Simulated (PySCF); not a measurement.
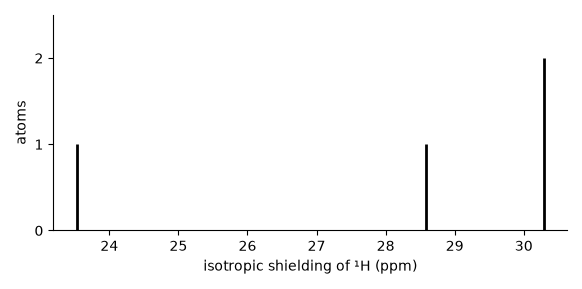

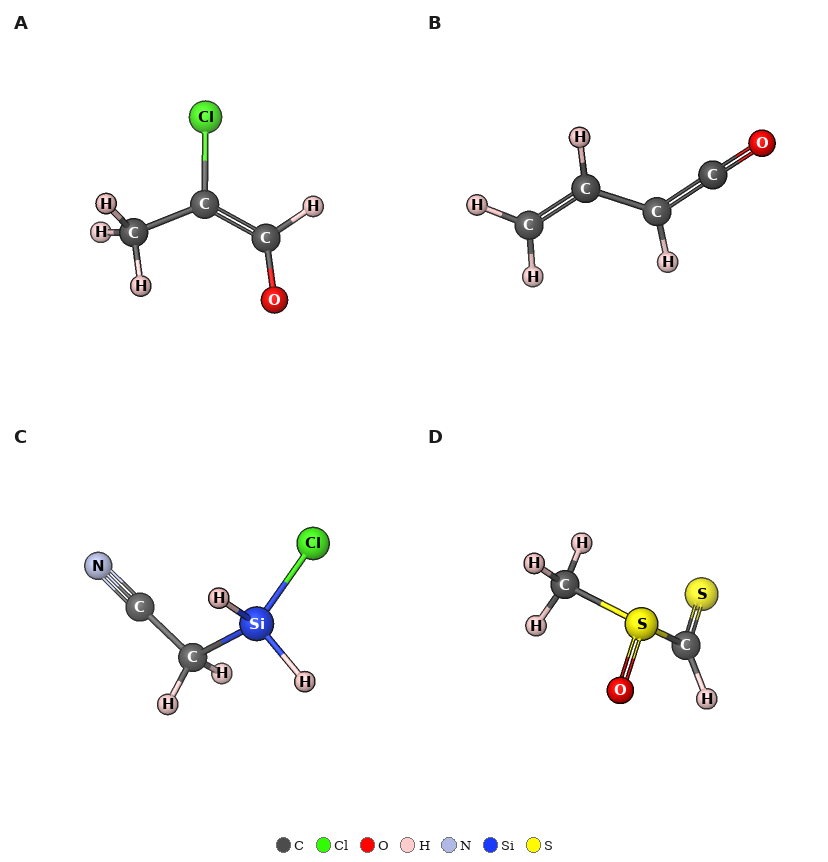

The sticks are computed shieldings of one of the molecules, for one fixed geometry (GFN2-xTB) with near-equal lines merged to their mean. Low shielding means a high chemical shift. Method: GIAO PBE0/pcSseg-1 NMR shielding, non-relativistic, gas phase (PySCF 2.14.0).

> Match the spectrum to a structure.

A, `C/C(Cl)=C\[O-]`. Its 4 H atoms give lines at 23.53, 28.58, 30.29 (2 atoms) ppm.

Run times: 4 timed runs behind this (PBE0/pcSseg-1 NMR shielding; inputs of 9 atoms) took 5.5 to 9.8 s of wall time each, on one thread (processor not recorded).
